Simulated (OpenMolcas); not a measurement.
**BSiH5F− (SMILES F[BH2-][SiH3]) at MP2/pcseg-0**

Wanted: a structure relaxation of BSiH5F−. 

The results are computed with OpenMolcas 26.06.

2 further runs of the same task are left out: 2 set aside as unsound or not needed.

## (1) Starting point

BSiH5F− has 8 atoms, charge -1, and is taken as a singlet. As SMILES, `F[BH2-][SiH3]`. The Si3–H6 distance was set to 2.986 Å, away from the relaxed value. At this shape a bond of the SMILES string is far longer than usual. The run starts from this shape.

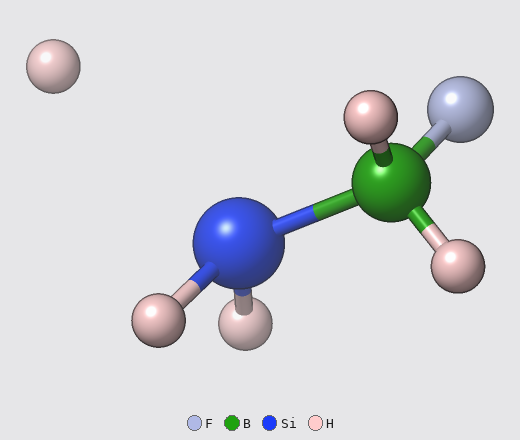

Viewed from a chosen angle; fluorine light blue, boron green, silicon blue, hydrogen pink.

## (2) A geometry optimisation at MP2/pcseg-0

Input file input.xyz:

```xyz
8

F     -1.856562    -0.406392    -1.910392
B     -0.418572    -0.479982    -2.150832
Si     0.535718    -1.087412    -0.519912
H     -0.058622     0.641308    -2.496382
H     -0.254342    -1.254982    -3.088782
H      0.373880     0.538550     1.978980
H      2.023278    -1.215942    -0.619742
H      0.221638    -2.425962     0.061028
```

Input file calc.inp:

```
&GATEWAY
BASLIB=$CurrDir
COORD=input.xyz
BASIS=pcseg-0
GROUP=NoSym
>>> EXPORT MOLCAS_MAXITER=60
>>> Do While
&SEWARD
&SCF
CHARGE=-1
PRORBITALS=0
&MBPT2
FROZEN=7
GRDT
&SLAPAF
>>> EndDo
```

The basis set pcseg-0 is read from a file made from the Basis Set Exchange's data (not shown).

Started as:

```console
$ export MOLCAS_MEM=1860
$ pymolcas calc.inp > calc.log
```

What it wrote:

```text
--- Start Module: gateway ---
[...]
--- Stop Module: gateway /rc=_RC_ALL_IS_WELL_ ---
[...]
      Basis functions           41
[...]
       Convergence after  14 Iterations
[...]
::    Total SCF energy                               -415.1092183813
[...]
WARNING!
Default frozen orbitals as non valence orbitals is overwritten by user input.
Default values:   4
[...]
       Reference weight ( Cref**2 )         =        0.90175
::    Total MBPT2 energy                             -415.3715698200
[...]
      Total MBPT2 calculations                           0.30      0.36
[...]
 *              Molecular gradients               *
 **************************************************
  Irreducible representation: a
 ------------------------------------------------------------------------------------------
                              X                       Y                       Z
 ------------------------------------------------------------------------------------------
  F1                1.90792167651797E-02    3.65601361939949E-03   -8.94990036674548E-03
  B2                2.77889239990765E-02   -2.70358351691879E-02    2.65375657706177E-02
  SI3              -1.40300393449122E-02   -3.41643335063291E-03   -3.47571566210960E-02
  H4               -1.31409142869081E-02    9.42062921664988E-04   -4.15448509160310E-04
  H5               -1.61424615582765E-02    8.29925888079686E-03   -2.87987632167974E-03
  H6               -2.32017863171884E-03    1.91864653036773E-02    2.87764883420891E-02
  H7               -6.21090289829196E-03   -3.95121869981474E-03   -1.80891617205631E-03
  H8                4.97635595589502E-03    2.31968649407888E-03   -6.50275612197793E-03
[...]
WARNING!
Default frozen orbitals as non valence orbitals is overwritten by user input.
Default values:   4
[...]
WARNING!
Default frozen orbitals as non valence orbitals is overwritten by user input.
Default values:   4
[...]
WARNING!
Default frozen orbitals as non valence orbitals is overwritten by user input.
Default values:   4
[...]
WARNING!
Default frozen orbitals as non valence orbitals is overwritten by user input.
Default values:   4
[...]
--- Start Module: slapaf ---
[...]
 Geometry is converged in  29 iterations to a Minimum Structure
*****************************************************************************************************************
*****************************************************************************************************************
++ Geometry section
********************************************************************************
  Geometrical information of the final structure
********************************************************************************
  NOTE: on convergence the final predicted structure will be printed here.
  This is not identical to the structure printed in the head of the output.
 *********************************************************
[...]
--- Stop Module: slapaf /rc=_RC_INVOKED_OTHER_MODULE_ ---
--- Start Module: last_energy ---
[...]
       Convergence after   4 Iterations
[...]
::    Total SCF energy                               -415.2419937305
[...]
      Total spin, S                                     0.0000000000
[...]
      Total electronic charge=   34.000000
      Total            charge=   -1.000000
[...]
WARNING!
Default frozen orbitals as non valence orbitals is overwritten by user input.
Default values:   4
[...]
       Reference weight ( Cref**2 )         =        0.92016
::    Total MBPT2 energy                             -415.4933050978
[...]
      Dipole Moment (debye):
      Origin of the operator (angstrom)=   -0.3956   -0.6671   -1.1252
                   X= -3.4279E-01               Y= -2.7430E-01               Z=  1.1327E+00           Total=  1.2148E+00
      Center of Charge (angstrom)
[...]
      Total MBPT2 calculations                           0.21      0.33
--- Stop Module: last_energy /rc=_RC_ALL_IS_WELL_ ---
[...]
```

Run time: 62 s. Hardware: 1 thread of Arm Neoverse V1, shared host; peak memory 0.38 GiB.

The path in brief:

```csv
step,energy from the first frame kept (eV),largest force (eV/Å)
0,0.0000,2.4160
2,-0.6579,2.4337
4,-1.2598,2.6061
6,-1.9673,2.7822
8,-2.6942,2.5757
10,-3.1939,1.0728
12,-3.2674,0.5666
14,-3.2931,0.5240
16,-3.3088,0.1332
18,-3.3124,0.0427
20,-3.3126,0.0080
22,-3.3126,0.0064
24,-3.3126,0.0057
26,-3.3126,0.0033
28,-3.3126,0.0012
```

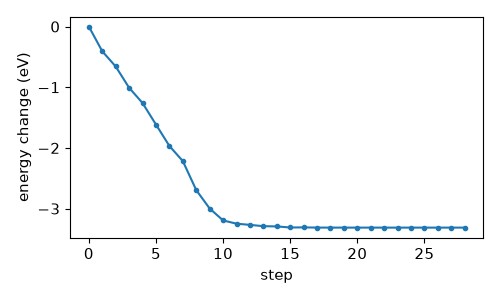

Energy along the run.

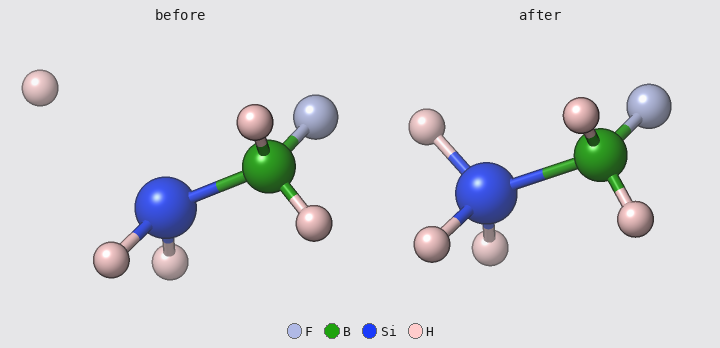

Before and after, at one scale.

After the run. Bond lengths: F1–B2 1.478 Å, B2–Si3 2.149 Å, B2–H4 1.233 Å, B2–H5 1.233 Å, Si3–H6 1.521 Å, Si3–H7 1.523 Å, Si3–H8 1.521 Å. Some angles: F1–B2–Si3 110.0°, F1–B2–H4 113.0°, F1–B2–H5 113.0°, Si3–B2–H4 105.4°, Si3–B2–H5 105.4°, B2–Si3–H6 118.0°, B2–Si3–H7 114.0°, B2–Si3–H8 118.0°, H4–B2–H5 109.6°, H6–Si3–H7 101.6°.

## (3) Summary of results

At MP2/pcseg-0, 7 core orbitals frozen:

| quantity | value |
| --- | --- |
| total energy at the end | -415.49331 Eh |
| HOMO energy (Hartree–Fock orbitals) | -4.44 eV |
| LUMO energy (Hartree–Fock orbitals) | 9.45 eV |
| HOMO–LUMO gap (to an unbound level, set by the basis) | 13.90 eV |
| correlation energy (7 core orbitals frozen) | -251.3 mEh |

In words: At the final geometry: Bond lengths: F1–B2 1.478 Å, B2–Si3 2.149 Å, B2–H4 1.233 Å, B2–H5 1.233 Å, Si3–H6 1.521 Å, Si3–H7 1.523 Å, Si3–H8 1.521 Å. Some angles: F1–B2–Si3 110.0°, F1–B2–H4 113.0°, F1–B2–H5 113.0°, Si3–B2–H4 105.4°, Si3–B2–H5 105.4°, B2–Si3–H6 118.0°, B2–Si3–H7 114.0°, B2–Si3–H8 118.0°, H4–B2–H5 109.6°, H6–Si3–H7 101.6°. The optimisation took 28 steps and changed the energy by -3.313 eV. Mulliken charges of the mean-field density run from -0.57 on F1 to +0.38 on Si3.
